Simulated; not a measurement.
## Run report: CdS, single-point calculation

- system: CdS (P6₃/mmc, 4 atoms in the cell)
- method: DFT, r2SCAN, plane waves, PAW, no spin polarisation

The structure was built on a prototype by a generator. The geometry comes from this level: r2SCAN. It belongs to a series of runs on one base structure; here: hamiltonian.xc = r2scan.

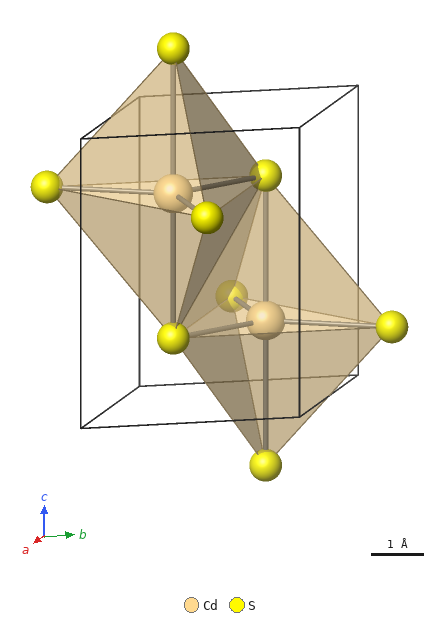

*The structure (polyhedral view of the cell of the calculation, seen slightly off an axis; polyhedra are completed across the faces of the cell).*

Input
```yaml
crystal:
  lattice:
    - [4.408529629, 0.0, 0.0]
    - [-2.2042648145, 3.8178986521, 0.0]
    - [0.0, 0.0, 5.7481182101]
  atoms:
    - { symbol: Cd, position: [0.3333333333, 0.6666666667, 0.25] }
    - { symbol: Cd, position: [0.6666666667, 0.3333333333, 0.75] }
    - { symbol: S, position: [0.6666666667, 0.3333333333, 0.25] }
    - { symbol: S, position: [0.3333333333, 0.6666666667, 0.75] }
kpoints:
  mp_grid: { grid: [6, 6, 4] }
hamiltonian:
  xc: r2scan
scf:
  occupations: { method: fixed }
  n_extra_bands: 5
output:
  forces: true
  stress: true
  eigenvalues: true
```

Machine: 4 threads of an x86-64 CPU, shared host.

Launch command:
```bash
dft run input.yaml --threads 4 --pin off --max-ram 3686MiB --backend cpu --events-out ev --progress --plain --runs-dir out
```

Output
```
scf.n_extra_bands = 5 over 26 filled bands (N_el = 52.0): the run solves 31 bands
Engine: dft, x86_64-unknown-linux-gnu
Pseudopotentials: kind: paw
Pseudopotential: Cd, paw, valence charge 20, recommended cutoff 500 eV (meta_gga), Cd.paw
Pseudopotential: S, paw, valence charge 6, recommended cutoff 500 eV (meta_gga), S.paw
Functional definition: r2SCAN
  parameter k0 = 0.174
  parameter k1 = 0.065
  parameter a1 = 4.9479
  exchange = r2scan_x(k0 = k0, k1 = k1, a1 = a1)
  correlation = r2scan_c
Crystal: 4 atoms, lattice volume = 96.748 Å³
Basis set: ecut = 500 eV, 2433 PW (Γ), exchange–correlation on 144×144×180 points (64 copies of the dense FFT grid, shifted against one another)
Bands: 31, of which v1, the nominal top of the filled ones, is band 26 counted from 1 (25 counted from 0)
Symmetry: 24 space group operations
Space group: P63/mmc (ITA 194), of the structure as read, at distance tolerance 4.6e-5 Å
k-points: 21 of 144
Non-local potential: Cd, projectors of the file, l = 0: 3, l = 1: 2, l = 2: 2, l = 3: 1
Non-local potential: S, projectors of the file, l = 0: 2, l = 1: 2, l = 2: 2
PAW form: soft (Blöchl's): semilocal exchange-correlation on the pseudo side does not see the compensation charge
PAW frozen core: Cd, regenerated for the run's functional (the file was generated under x = pbe(κ = 0.804, μ = 0.2195149727645171), c = pbe(β = 0.06672455060314922))
PAW frozen core: S, regenerated for the run's functional (the file was generated under x = pbe(κ = 0.804, μ = 0.2195149727645171), c = pbe(β = 0.06672455060314922))
PAW one-centre angular grid: Cd, 590 points (default); XC on 160 Gauss nodes
PAW one-centre angular grid: S, 302 points (default); XC on 160 Gauss nodes
Initial density: superposition of atomic densities (neutral atoms: chi_scale 0, normalization atom), corrected by the library's trained network
Initial wavefunctions: pseudopotential atomic-orbital guess
Functional: x = r2scan, c = r2scan; τ floored in thin density (d = 2e-4 eV/Å³)
SCF iter   1: F=—  HF=-18350.891741 eV  |F-HF|=—  |Δ(HF+E_count)|=         —  Δρ=6.05e-3  dr2=1.75e-2  dr2_τ=3.41e-2  ethr=1.77e-3  ⟨swp⟩=4.9  Hψ=2214  notcnv=0  defer=63
preconditioner: auto → Resta (q_TF=auto, 2.460 Å⁻¹)  ε∞=4.6  [insulator: Δε(μ)=1.448 eV  Ē_g=11.922 eV  n_scr=22 (ndim 8)  ℏωp=22.7 eV  f_vac=0.131  ε∞_Penn≈4.6]
SCF iter   2: F=—  HF=-18350.915962 eV  |F-HF|=—  |Δ(HF+E_count)|=   2.42e-2  Δρ=3.64e-3  dr2=6.52e-3  dr2_τ=9.30e-4  ethr=3.36e-5  ⟨swp⟩=3.0  Hψ=1298  notcnv=0  defer=63
SCF iter   3: F=—  HF=-18350.918321 eV  |F-HF|=—  |Δ(HF+E_count)|=   2.36e-3  Δρ=4.13e-4  dr2=1.10e-4  dr2_τ=1.88e-5  ethr=1.25e-5  ⟨swp⟩=2.0  Hψ=771  notcnv=0  defer=63
SCF iter   4: F=—  HF=-18350.918425 eV  |F-HF|=—  |Δ(HF+E_count)|=   1.03e-4  Δρ=1.43e-4  dr2=1.46e-5  dr2_τ=8.26e-7  ethr=2.11e-7  ⟨swp⟩=2.0  Hψ=1194  notcnv=0  defer=57
SCF iter   5: F=—  HF=-18350.918439 eV  |F-HF|=—  |Δ(HF+E_count)|=   1.46e-5  Δρ=4.14e-5  dr2=1.42e-6  dr2_τ=4.40e-8  ethr=2.81e-8  ⟨swp⟩=2.0  Hψ=1008  notcnv=0  defer=21
SCF iter   6: F=—  HF=-18350.918440 eV  |F-HF|=—  |Δ(HF+E_count)|=   3.69e-7  Δρ=6.83e-6  dr2=1.13e-7  dr2_τ=5.34e-9  ethr=2.72e-9  ⟨swp⟩=2.1  Hψ=1061  notcnv=0  defer=21
SCF iter   7: F=-18350.918440 eV  HF=-18350.918440 eV  |F-HF|=5.82e-9  |Δ(HF+E_count)|=   2.24e-8  Δρ=2.51e-6  dr2=1.05e-8  dr2_τ=1.01e-9  ethr=1.92e-10  ⟨swp⟩=9.1  Hψ=3086  notcnv=0
SCF 1 converged in 7 iterations: F = -18350.918440 eV  dr2 = 1.05e-8
  greatest PAW one-centre occupation: 1.002 electrons in one spin orbital (limit 2), on the Cd atom at site 1 (counted from 0), in its partial waves of l = 1
```

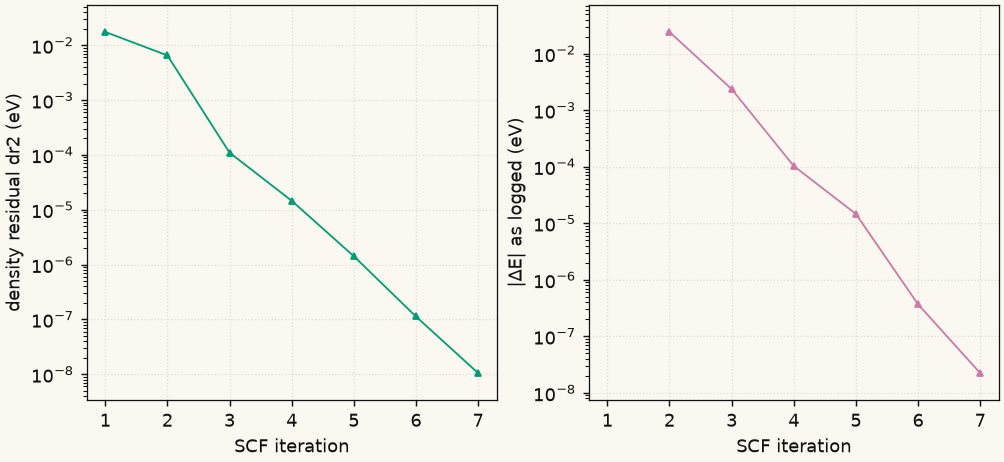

*Convergence of the self-consistent field: density residual dr2 and size of the energy change against the SCF iteration.*

The residual falls at every step.

```
SCF converged after 7 iterations
Free energy (F): -18350.918440 eV
Harris-Foulkes:  -18350.918440 eV  (|F-HF|=5.82e-9)
Internal energy: -18350.918440 eV  (E = F + TS)
E sigma→0 (E₀):  -18350.918440 eV
Fermi energy:    7.043732 eV
--- Per-component energies (eV) ---
  E_band       = -1051.166474
  E_kinetic    = 1223.892654
  E_local      = -7953.908634  (includes V_loc(G=0)·N_el)
  E_nonlocal   = 127.275972
  E_hartree    = 3661.585540
  E_xc         = -519.762163
  E_vxc        = -679.739354  (∫ρ·V_xc dr)
  E_paw        = -9432.769704  (= ΣΔE_a)
  E_vpaw       = -1135.000121  (= ΣTr[D̂ρ^β])
  E_aug_tail   = 0.000013  (compensation charges beyond the density's cutoff)
  E_vtau       = 43.138250  (kinetic-family band-sum trace: ∫τ·v_τ [+ j·A + Jᵃ·Aᵃ] dr)
  E_ewald      = -5455.883043
  E_core_change = -1.349075  (= ΣΔE_core)
  E_smearing   = -0.000000  (= −TS)
  E_closure    = 0.000000  (closes the sum)
  Σ components = -18350.918440   (vs F -18350.918440, Δ=0.00e0)
--- Forces (eV/Å), atoms counted from 1 ---
  atom   1  Cd     0.00000000    -0.00000000     0.00000000
  atom   2  Cd     0.00000000     0.00000000     0.00000000
  atom   3  S      0.00000000     0.00000000     0.00000000
  atom   4  S     -0.00000000    -0.00000000     0.00000000
  max |Σ_I F_I| component: 4.16e-17 eV/Å
--- Stress (GPa, compression-positive) ---
        0.008172       0.000000       0.000000
       -0.000000       0.008172       0.000000
        0.000000       0.000000      -0.023165
  P = ⅓ Tr σ = -0.0023 GPa (-0.023 kbar)
--- Band table (eV; the first three rows and the last of 21) ---
  k-point 0: bands = ["-97.1746", "-97.1745", "-57.3421", "-57.3421", "-57.3416", "-57.3416", "-57.3391", "-57.3376", "-5.8519", "-5.1523", "-1.0173", "-1.0173", "-1.0049", "-1.0049", "-0.6601", "-0.6601", "-0.6349", "-0.4608", "-0.4608", "0.2153", "3.2910", "5.8218", "5.8218", "6.6895", "6.7753", "6.7753", "8.5232", "8.6305", "13.1901", "13.1901", "14.7112"]
  k-point 1: bands = ["-97.1746", "-97.1745", "-57.3420", "-57.3420", "-57.3417", "-57.3417", "-57.3389", "-57.3378", "-5.7247", "-5.2198", "-1.0320", "-1.0320", "-1.0284", "-1.0284", "-0.6781", "-0.6110", "-0.6110", "-0.4754", "-0.4754", "-0.2010", "3.9151", "5.9060", "5.9758", "5.9758", "6.6575", "6.6575", "9.0901", "9.7584", "13.0946", "13.0946", "14.0825"]
  k-point 2: bands = ["-97.1746", "-97.1746", "-57.3418", "-57.3418", "-57.3418", "-57.3418", "-57.3384", "-57.3384", "-5.4424", "-5.4424", "-1.0473", "-1.0473", "-1.0473", "-1.0473", "-0.6276", "-0.6276", "-0.5280", "-0.5280", "-0.5280", "-0.5280", "4.9081", "4.9081", "6.3339", "6.3339", "6.3339", "6.3339", "10.3801", "10.3801", "13.3066", "13.3066", "13.3066"]
  k-point 20: bands = ["-97.1746", "-97.1746", "-57.3421", "-57.3421", "-57.3419", "-57.3419", "-57.3383", "-57.3383", "-5.1395", "-5.1395", "-0.8989", "-0.8989", "-0.7538", "-0.7538", "-0.6567", "-0.6567", "-0.6010", "-0.6010", "-0.1862", "-0.1862", "2.7381", "2.7381", "4.3055", "4.3055", "7.0437", "7.0437", "12.4646", "12.4646", "13.2741", "13.2741", "14.0365"]
```

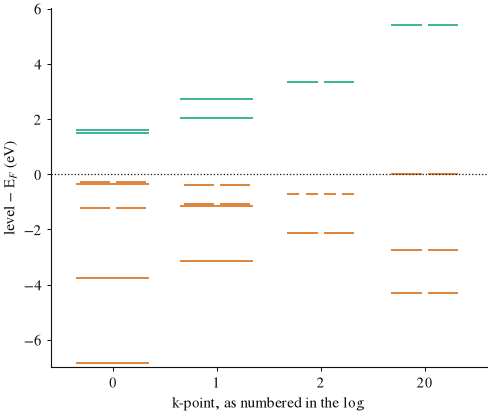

*Kohn–Sham levels near the Fermi level (dotted) at the few k-points that the log prints; levels within 0.02 eV of each other stand side by side.*

Among these points the highest filled and lowest empty levels are 1.48 eV apart, which is the gap on the mesh.

Summary

- outcome: converged
- space group (tolerance 0.01 Å): P6₃/mmc (194)
- electrons treated: 52
- free energy: −18350.9184 eV
- Fermi energy: 7.044 eV
- gap on the k-point mesh: 1.48 eV
- pressure: 0.00 GPa
- largest force (length of the vector): under 0.001 eV/Å
- wall time: 1.6 s (CPU time 5.1 s)
- peak memory: 0.71 GiB

Notes

Settings chosen away from the usual ones: hamiltonian.xc = r2scan.
